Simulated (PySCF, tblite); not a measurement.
**C4H13BN2Si: geometry, infrared bands and NMR shifts**

Aim: predict the infrared bands and NMR shifts of C4H13BN2Si (`[SiH3]CNBNC1CC1`).

The runs use tblite 0.8.0 and PySCF 2.14.0, with density-fitted response routines of our own; the level of theory stands in each step. All values are computed, except where a source is named. Atoms count from 0, in the outputs and in this text.

**1. Starting geometry**

21 atoms, charge 0, multiplicity 1; geometry from: force field or distance geometry start.

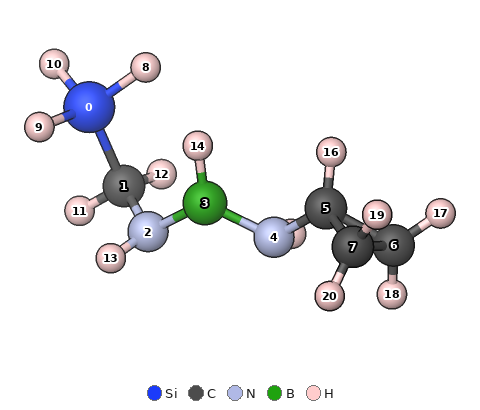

As it starts; silicon blue, carbon dark grey, nitrogen light blue, boron green, hydrogen pink, atoms numbered.

**2. Optimising the geometry with GFN2-xTB**

Job settings and geometry (Å):

```
{"job": {"kind": "relax", "xc": "GFN2-xTB", "basis": "xTB"}, "charge": 0, "multiplicity": 1}
Si     3.325700     0.428600     0.736100
C      2.574100    -0.710800    -0.522200
N      1.471200    -0.094300    -1.143100
B      0.347200     0.304100    -0.194600
N     -0.989200    -0.364700    -0.368000
C     -2.017400     0.052200     0.553700
C     -3.336500    -0.640900     0.314800
C     -3.206600     0.839700     0.090800
H      2.415800     0.561400     1.868600
H      3.588900     1.728500     0.099900
H      4.595200    -0.105800     1.242200
H      3.367800    -0.879100    -1.298300
H      2.370700    -1.729100    -0.100200
H      1.690100     0.642500    -1.846800
H      0.671400     0.820600     0.827500
H     -0.835000    -1.396800    -0.247600
H     -1.790500     0.209100     1.624100
H     -3.869000    -1.039100     1.207300
H     -3.388900    -1.229000    -0.622700
H     -3.739100     1.437600     0.883100
H     -3.255000     1.182400    -0.950200
```

Command:

```sh
$ OMP_NUM_THREADS=1 python probes_run.py task.json out
```

This one command runs all jobs of the session in turn.

The log of the run:

```text
step      E/eV     max force
  0    -651.57522    3.308
  1    -651.98701    1.550
  2    -652.16405    1.013
  3    -652.29156    1.150
  4    -652.40186    1.011
  5    -652.50089    0.951
  6    -652.61127    0.991
  7    -652.70609    1.175
  8    -652.79636    0.840
  9    -652.86784    0.521
 10    -652.91680    0.519
 11    -652.94265    0.801
 12    -652.95353    0.618
 13    -652.97036    0.234
 14    -652.98400    0.342
 15    -652.99438    0.314
 16    -653.00242    0.177
 17    -653.00777    0.176
 18    -653.01244    0.210
 19    -653.01672    0.153
 20    -653.01965    0.133
 21    -653.02163    0.113
 22    -653.02356    0.150
 23    -653.02539    0.123
 24    -653.02681    0.093
 25    -653.02786    0.066
 26    -653.02882    0.082
 27    -653.03003    0.103
 28    -653.03152    0.092
 29    -653.03318    0.101
 30    -653.03515    0.110
 31    -653.03791    0.175
 32    -653.04194    0.224
 33    -653.04721    0.202
 34    -653.05292    0.178
 35    -653.05845    0.167
 36    -653.06489    0.185
 37    -653.07609    0.296
 38    -653.09398    0.391
 39    -653.11393    0.557
 40    -653.10895    1.098
 41    -653.16378    0.441
 42    -653.17616    1.047
 43    -653.22075    0.408
 44    -653.25966    0.909
 45    -653.30840    0.933
 46    -653.38038    0.607
 47    -653.41919    0.329
 48    -653.44165    0.352
 49    -653.45540    0.625
 50    -653.47061    0.377
 51    -653.49586    0.405
 52    -653.52529    0.435
 53    -653.53907    0.368
 54    -653.55416    0.314
 55    -653.57088    0.395
 56    -653.59189    0.409
 57    -653.60973    0.377
 58    -653.62004    0.197
 59    -653.62634    0.187
 60    -653.63258    0.206
 61    -653.64151    0.213
 62    -653.64747    0.171
 63    -653.65164    0.142
 64    -653.65465    0.140
 65    -653.65751    0.147
 66    -653.66036    0.154
 67    -653.66324    0.188
 68    -653.66661    0.195
 69    -653.67026    0.161
 70    -653.67362    0.161
 71    -653.67611    0.135
 72    -653.67789    0.073
 73    -653.67932    0.072
 74    -653.68063    0.077
 75    -653.68195    0.100
 76    -653.68316    0.078
 77    -653.68409    0.077
 78    -653.68477    0.072
 79    -653.68530    0.054
 80    -653.68571    0.039
 81    -653.68598    0.034
 82    -653.68616    0.034
 83    -653.68632    0.030
 84    -653.68650    0.028
 85    -653.68672    0.031
 86    -653.68694    0.030
 87    -653.68712    0.034
 88    -653.68729    0.033
 89    -653.68749    0.032
 90    -653.68775    0.037
 91    -653.68812    0.049
 92    -653.68856    0.059
 93    -653.68900    0.055
 94    -653.68940    0.044
 95    -653.68975    0.037
 96    -653.69013    0.046
 97    -653.69053    0.055
 98    -653.69099    0.050
 99    -653.69158    0.060
100    -653.69246    0.085
101    -653.69382    0.141
102    -653.69570    0.175
103    -653.69763    0.125
104    -653.69900    0.086
105    -653.69969    0.080
106    -653.70032    0.202
107    -653.70106    0.114
108    -653.70195    0.037
109    -653.70255    0.034
110    -653.70282    0.043
111    -653.70321    0.039
112    -653.70361    0.035
113    -653.70391    0.051
114    -653.70422    0.044
115    -653.70460    0.045
116    -653.70494    0.049
117    -653.70522    0.049
118    -653.70550    0.041
119    -653.70590    0.029
120    -653.70624    0.042
121    -653.70681    0.060
122    -653.70743    0.083
123    -653.70825    0.092
124    -653.70933    0.077
125    -653.71081    0.073
126    -653.71263    0.078
127    -653.71449    0.115
128    -653.71609    0.199
129    -653.71653    0.111
130    -653.71921    0.242
131    -653.72137    0.192
132    -653.72694    0.092
133    -653.72863    0.111
134    -653.73160    0.145
135    -653.73337    0.254
136    -653.73674    0.140
137    -653.74011    0.128
138    -653.74287    0.131
139    -653.74530    0.148
140    -653.74753    0.118
141    -653.74857    0.130
142    -653.75056    0.097
143    -653.75149    0.135
144    -653.75269    0.066
145    -653.75377    0.054
146    -653.75459    0.049
147    -653.75530    0.050
148    -653.75574    0.043
149    -653.75628    0.055
150    -653.75701    0.071
151    -653.75798    0.080
152    -653.75893    0.071
153    -653.76001    0.099
154    -653.76102    0.093
155    -653.76255    0.101
156    -653.76373    0.135
157    -653.76472    0.137
158    -653.76623    0.075
159    -653.76723    0.055
160    -653.76860    0.060
161    -653.76923    0.072
162    -653.76980    0.052
163    -653.77027    0.050
164    -653.77073    0.047
165    -653.77114    0.048
166    -653.77149    0.052
167    -653.77180    0.061
168    -653.77212    0.034
169    -653.77234    0.026
170    -653.77252    0.023
171    -653.77263    0.022
172    -653.77278    0.023
173    -653.77291    0.025
174    -653.77300    0.022
175    -653.77307    0.025
176    -653.77313    0.022
177    -653.77322    0.024
178    -653.77335    0.032
179    -653.77348    0.031
180    -653.77361    0.027
181    -653.77374    0.027
182    -653.77385    0.021
183    -653.77393    0.015
184    -653.77397    0.014
185    -653.77401    0.015
186    -653.77404    0.015
187    -653.77409    0.014
188    -653.77412    0.012
189    -653.77415    0.013
190    -653.77417    0.012
191    -653.77418    0.010
```

The steps of the relaxation: (not every step is listed)

```
step  energy from step 0 (eV)  largest force (eV/Å)
   0                   0.0000                3.3079
   1                  -0.4118                1.5497
   2                  -0.5888                1.0128
   3                  -0.7163                1.1500
   4                  -0.8266                1.0111
   5                  -0.9257                0.9512
   6                  -1.0361                0.9906
   7                  -1.1309                1.1754
   8                  -1.2211                0.8402
  25                  -1.4526                0.0660
  42                  -1.6009                1.0472
  59                  -2.0511                0.1871
  76                  -2.1079                0.0777
  93                  -2.1138                0.0546
 110                  -2.1276                0.0426
 127                  -2.1393                0.1145
 144                  -2.1775                0.0656
 161                  -2.1940                0.0724
 178                  -2.1981                0.0320
 186                  -2.1988                0.0149
 187                  -2.1989                0.0139
 188                  -2.1989                0.0121
 189                  -2.1989                0.0131
 190                  -2.1990                0.0116
 191                  -2.1990                0.0099
```

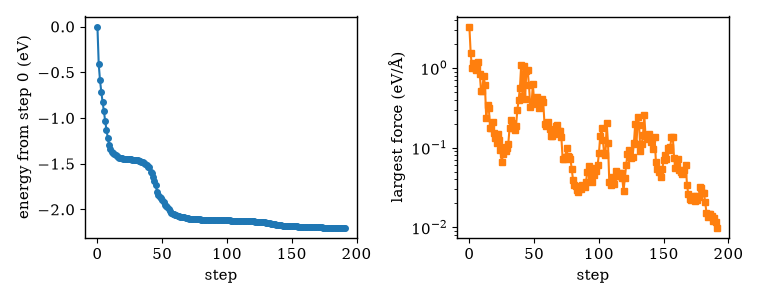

Energy and largest force along the relaxation.

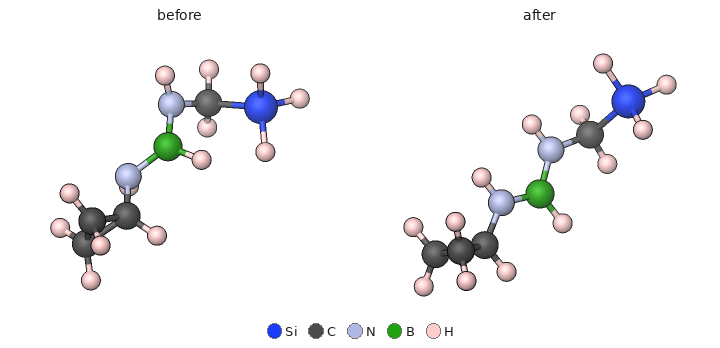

Before and after, at one scale.

Distances of close pairs at the start and the end, largest changes first:

| bond | before (Å) | after (Å) | change (Å) |
| --- | --- | --- | --- |
| N2–B3 | 1.524 | 1.400 | -0.124 |
| B3–N4 | 1.504 | 1.406 | -0.098 |
| Si0–C1 | 1.856 | 1.909 | +0.053 |
| C7–H19 | 1.126 | 1.079 | -0.048 |
| C1–N2 | 1.408 | 1.449 | +0.041 |
| N4–H15 | 1.050 | 1.010 | -0.041 |
| C6–H17 | 1.113 | 1.079 | -0.034 |
| N2–H13 | 1.042 | 1.009 | -0.033 |

The final coordinates are the input of the step that follows.

**3. Infrared spectrum with GFN2-xTB**

Job settings and geometry (Å):

```
{"job": {"kind": "ir", "xc": "GFN2-xTB", "basis": "xTB"}, "charge": 0, "multiplicity": 1}
Si     3.819861     0.840364     0.188814
C      2.749481    -0.731380     0.018413
N      1.393165    -0.391948    -0.361587
B      0.238351    -0.535644     0.416390
N     -1.000931    -0.100959    -0.086645
C     -2.266312    -0.195080     0.550231
C     -3.501902    -0.512241    -0.245126
C     -3.311362     0.862633     0.337082
H      3.252110     1.700885     1.224623
H      3.801227     1.550184    -1.096133
H      5.198528     0.470876     0.514638
H      3.179080    -1.425329    -0.716060
H      2.704762    -1.268999     0.966397
H      1.344654     0.039959    -1.272100
H      0.302711    -1.022852     1.480788
H     -1.059660     0.311406    -1.006366
H     -2.185314    -0.624712     1.540231
H     -4.250827    -1.156032     0.189235
H     -3.400970    -0.622604    -1.314685
H     -3.929393     1.158620     1.170324
H     -3.086179     1.669796    -0.344230
```

The log of the run:

```text
mode    cm-1     km/mol
  1      35.8      0.06
  2      39.3      0.17
  3      89.9      0.18
  4     102.5      0.01
  5     137.7      2.89
  6     161.3      9.05
  7     233.1      1.05
  8     289.4      6.40
  9     369.3      0.70
 10     404.3      0.96
 11     459.2      0.37
 12     499.6     38.84
 13     552.4     54.09
 14     565.6      1.52
 15     580.2    222.49
 16     731.9     17.83
 17     764.4     61.88
 18     790.6    412.43
 19     791.4    176.38
 20     795.9     49.55
 21     801.5    182.93
 22     808.3      1.99
 23     842.3      0.23
 24     878.8      0.21
 25     943.8     21.50
 26     997.8      3.17
 27    1010.6      3.01
 28    1051.8      3.90
 29    1055.8      1.23
 30    1080.2     14.74
 31    1093.3      0.03
 32    1124.0      6.91
 33    1153.7      0.02
 34    1177.4     34.11
 35    1237.9     16.00
 36    1246.2      2.44
 37    1267.8     35.11
 38    1275.9     66.61
 39    1324.5     28.19
 40    1428.6      0.22
 41    1436.7      0.02
 42    1469.5     49.76
 43    1479.2    180.94
 44    1499.2    760.41
 45    2227.7    324.94
 46    2261.5    334.23
 47    2286.0    275.75
 48    2609.0    159.55
 49    2873.2     89.66
 50    2982.7     34.98
 51    3055.8     17.82
 52    3083.4     23.81
 53    3085.6     19.77
 54    3092.0     19.58
 55    3109.6     78.56
 56    3436.5      8.68
 57    3440.3     18.94
```

Which atoms move in the most intense modes:

```csv
cm⁻¹,km/mol,atoms
580,222.5,"H15 28 %, H13 26 %, B3 16 %, N4 15 %"
791,412.4,"H9 35 %, H8 27 %, H10 18 %, Si0 14 %"
802,182.9,"H12 16 %, C1 16 %, H10 16 %, H9 15 %"
1479,180.9,"B3 13 %, N2 11 %, H20 11 %, H18 10 %"
1499,760.4,"N4 20 %, B3 20 %, C5 16 %"
2228,324.9,H9 96 %
2262,334.2,H10 97 %
2286,275.8,H8 97 %
```

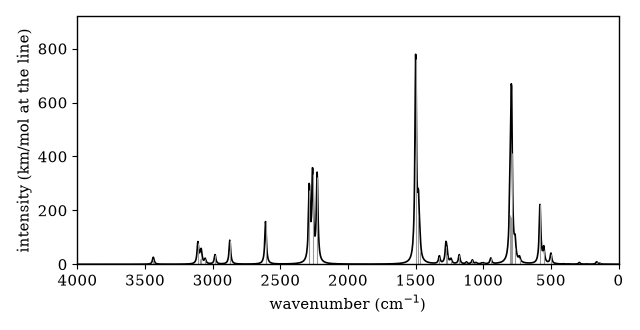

The infrared spectrum from these modes, unscaled. Lines are broadened to a width of 14 cm⁻¹ (Lorentzian).

**4. Nuclear shieldings: PBE0/pcSseg-1**

Same as in step 3 but for these lines:

```diff
@@ -1,2 +1,2 @@
-{"job": {"kind": "ir", "xc": "GFN2-xTB", "basis": "xTB"}, "charge": 0, "multiplicity": 1}
+{"job": {"kind": "nmr", "xc": "PBE0", "basis": "pcSseg-1"}, "charge": 0, "multiplicity": 1}
 Si     3.819861     0.840364     0.188814
```

With the program's defaults for keys left out, this is: GIAO PBE0/pcSseg-1 NMR shielding, non-relativistic, gas phase.

The log of the run:

```text
coarse grid: 17240 points
cycle   1  E = -583.4953296568  dE =  9.042e-01  |g| = 4.766e-01  |ddm| = 3.932e+00
cycle   2  E = -583.4902647079  dE =  5.065e-03  |g| = 5.227e-01  |ddm| = 9.043e-01
cycle   3  E = -583.5539719019  dE = -6.371e-02  |g| = 6.708e-02  |ddm| = 5.026e-01
cycle   4  E = -583.5547927559  dE = -8.209e-04  |g| = 2.715e-02  |ddm| = 6.664e-02
cycle   5  E = -583.5549483335  dE = -1.556e-04  |g| = 7.097e-03  |ddm| = 2.246e-02
cycle   6  E = -583.5549579406  dE = -9.607e-06  |g| = 2.481e-03  |ddm| = 6.759e-03
final grid: 159792 points
cycle   7  E = -583.5959603823  dE = -4.322e-05  |g| = 1.019e-02  |ddm| = 3.294e-02
cycle   8  E = -583.5959451848  dE =  1.520e-05  |g| = 1.321e-02  |ddm| = 1.924e-02
cycle   9  E = -583.5959850642  dE = -3.988e-05  |g| = 1.131e-03  |ddm| = 1.062e-02
cycle  10  E = -583.5959853348  dE = -2.705e-07  |g| = 3.213e-04  |ddm| = 1.019e-03
cycle  11  E = -583.5959853557  dE = -2.098e-08  |g| = 1.012e-04  |ddm| = 2.957e-04
cycle  12  E = -583.5959853579  dE = -2.163e-09  |g| = 2.438e-05  |ddm| = 8.261e-05
cycle  13  E = -583.5959853580  dE = -1.155e-10  |g| = 7.624e-06  |ddm| = 2.381e-05
converged SCF energy = -583.5959853580

GIAO shielding tensors (ppm)
atom      isotropic    diamagn.    paramagn.     s11        s22        s33       span
  0 Si     420.334     878.657    -458.323    382.970    409.976    468.056     85.087
  1 C      154.440     244.297     -89.858    130.187    139.628    193.504     63.318
  2 N      185.559     326.893    -141.335    122.283    196.305    238.088    115.805
  3 B       76.685     201.063    -124.378     46.230     81.605    102.221     55.991
  4 N      166.189     325.839    -159.650    125.768    164.470    208.330     82.562
  5 C      154.506     233.203     -78.698    115.774    136.843    210.901     95.127
  6 C      177.944     258.001     -80.057    145.209    174.051    214.570     69.361
  7 C      178.051     255.876     -77.825    145.679    174.184    214.289     68.610
  8 H       28.049      28.959      -0.911     24.943     26.858     32.345      7.403
  9 H       28.070      28.876      -0.806     25.010     26.656     32.545      7.536
 10 H       27.824      27.341       0.484     24.466     25.205     33.802      9.336
 11 H       28.718      27.930       0.787     22.977     27.853     35.322     12.345
 12 H       28.663      29.682      -1.019     24.597     28.788     32.604      8.007
 13 H       30.053      38.565      -8.511     22.319     32.697     35.144     12.824
 14 H       27.495      34.968      -7.473     25.578     26.711     30.194      4.616
 15 H       30.503      38.273      -7.770     22.892     33.229     35.388     12.495
 16 H       29.206      29.635      -0.428     22.675     28.905     36.040     13.365
 17 H       31.188      30.331       0.857     25.402     26.998     41.165     15.763
 18 H       31.741      32.132      -0.391     26.516     29.521     39.185     12.669
 19 H       31.180      30.272       0.908     25.446     26.963     41.131     15.685
 20 H       31.708      32.097      -0.388     26.587     29.418     39.120     12.533
```

Run time: 69 s. Hardware: 1 thread of Arm Neoverse N1, shared host; peak memory 0.94 GiB.

The references, computed at this level on geometries of the same kind, shield at (ppm): 1H TMS 31.72, 13C TMS 186.9, 29Si TMS 349.2, 15N NH3 267.7, 11B BF3·OEt2 100.1. Their shielding less the atom's gives the shift. The references are single molecules in the gas phase, so shifts against H2O, NH3, PH3, H3PO4 or CFCl3 are not on the usual liquid scales and can be off by tens of ppm. Atoms listed in one row are averaged.

| atoms | environment | σ (ppm) | δ (ppm) | δ scaled to CDCl3 |
| --- | --- | --- | --- | --- |
| C1 | sp3 CH2 bonded to N and Si | 154.4 | 32.5 | 29.8 |
| C5 | three-membered-ring carbon | 154.5 | 32.4 | 29.7 |
| C6, C7 | three-membered-ring carbon | 178.0 | 8.9 | 6.8 |
| H14 | hydrogen on a boron bonded to 2 N | 27.49 | 4.22 | – |
| H8, H9, H10 | hydrogen on a silicon bonded to C | 27.98 | 3.74 | – |
| H11, H12 | hydrogen on an sp3 CH2 bonded to N and Si | 28.69 | 3.03 | 2.96 |
| H16 | hydrogen on a three-membered-ring carbon | 29.21 | 2.51 | 2.47 |
| H13 | hydrogen on a nitrogen bonded to C, B | 30.05 | 1.66 | – |
| H15 | hydrogen on a nitrogen bonded to C, B | 30.50 | 1.21 | – |
| H17, H19 | hydrogen on a three-membered-ring carbon | 31.18 | 0.53 | 0.61 |
| H18, H20 | hydrogen on a three-membered-ring carbon | 31.72 | -0.01 | 0.10 |
| Si0 | silicon bonded to C, 3 H | 420.3 | -71.2 | – |
| N4 | nitrogen bonded to C, B, H | 166.2 | 101.5 | – |
| N2 | nitrogen bonded to C, B, H | 185.6 | 82.2 | – |
| B3 | boron bonded to 2 N, H | 76.7 | 23.4 | – |

The scaled column applies a straight-line fit of computed shieldings to shifts measured in CDCl3 (root-mean-square error 0.16 ppm for H, 1.9 ppm for C).

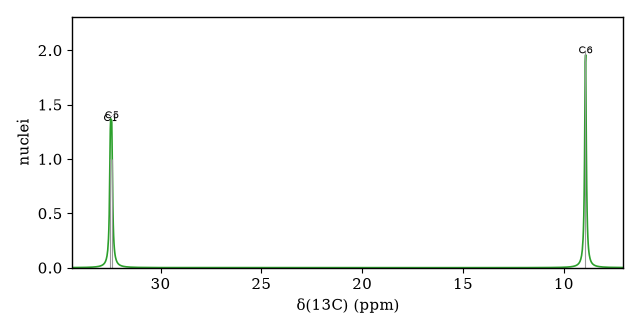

13C lines at the computed shifts, without couplings. Lines are broadened to a width of 0.09 ppm (Lorentzian).

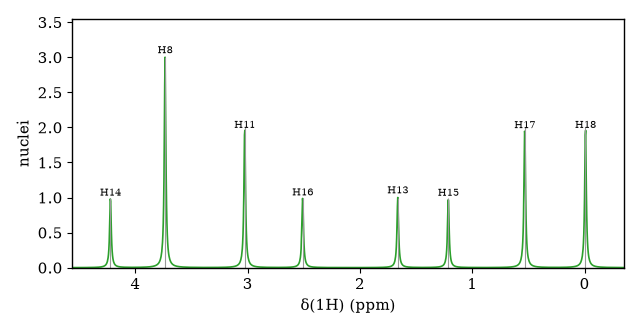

1H lines at the computed shifts, without couplings. Lines are broadened to a width of 0.02 ppm (Lorentzian).

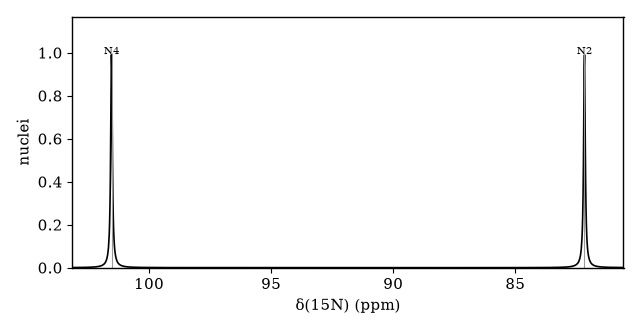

15N lines at the computed shifts, without couplings. Lines are broadened to a width of 0.08 ppm (Lorentzian).

Charges from the same density, by scheme (e):

```
 atoms  Mulliken    IAO  Hirshfeld  ESP fit
   Si0      0.49   0.59       0.31     0.37
    C1     -0.29  -0.41      -0.10    -0.06
    N2     -0.54  -0.41      -0.19    -0.50
    B3      0.36   0.12       0.12     0.32
    N4     -0.46  -0.40      -0.18    -0.82
    C5     -0.05  -0.01       0.01     0.27
C6, C7     -0.21  -0.31      -0.10    -0.33
```

Mulliken charges:

Si0 0.49; C1 -0.29; N2 -0.54; B3 0.36; N4 -0.46; C5 -0.05; C6 -0.21; C7 -0.21; H8 -0.08; H9 -0.10; H10 -0.10; H11 0.14; H12 0.14; H13 0.18; H14 -0.05; H15 0.16; H16 0.12; H17 0.13; H18 0.12; H19 0.13; H20 0.12

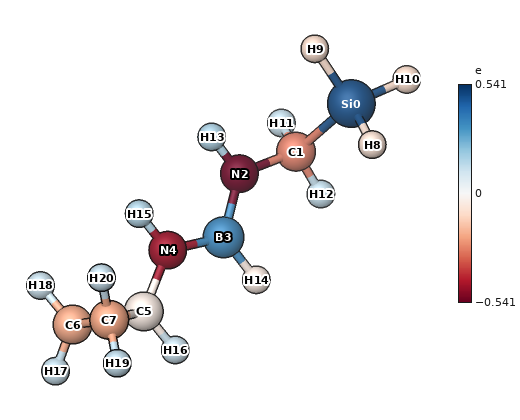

Mulliken charges, as colours on the atoms.

Mayer bond orders: Si0–C1 0.92, C1–N2 0.95, N2–B3 1.19, B3–N4 1.19, N4–C5 1.00, C5–C6 0.95, C6–C7 0.95, C7–C5 0.95.

Ring of atoms C5, C6, C7: NICS(0) -40.6, NICS(1) -8.2, NICS(1)zz -20.7 ppm (means of both faces).

The two faces differ (NICS(1)zz -23.3 and -18.1 ppm).

In rings of three or four atoms NICS is ruled by the nearby σ bonds, so it says little on aromaticity.

**5. What came out**

| quantity | value |
| --- | --- |
| strongest single infrared mode (GFN2-xTB) | 1499 cm⁻¹, 760 km/mol |
| zero-point energy (GFN2-xTB) | 105.2 kcal/mol |
| 13C shifts against TMS (PBE0/pcSseg-1, means over atoms taken as alike) | 32.5, 32.4, 8.9 ppm |
| 1H shifts against TMS (PBE0/pcSseg-1, means over atoms taken as alike) | 4.22, 3.74, 3.03, 2.51, 1.66, 1.21, 0.53, -0.01 ppm |
| 29Si shifts against TMS (PBE0/pcSseg-1) | -71.2 ppm |
| 15N shifts against NH3 (PBE0/pcSseg-1) | 101.5, 82.2 ppm |
| 11B shifts against BF3·OEt2 (PBE0/pcSseg-1) | 23.4 ppm |

In words: The optimisation took 191 steps and gained 2.199 eV; among the close pairs (by a distance rule), N2–B3 changed most, from 1.524 to 1.400 Å. All 57 modes are real, so the xTB geometry is a minimum. The strongest single mode, at 1499 cm⁻¹, is spread over several atoms, N4, B3, C5 among them. GFN2-xTB is a fitted tight-binding method: band positions and strengths are rough. Its intensities can rank the bands wrongly. At PBE0/pcSseg-1: Shielding is most anisotropic at N2 (span 116 ppm, paramagnetic term -141 ppm).
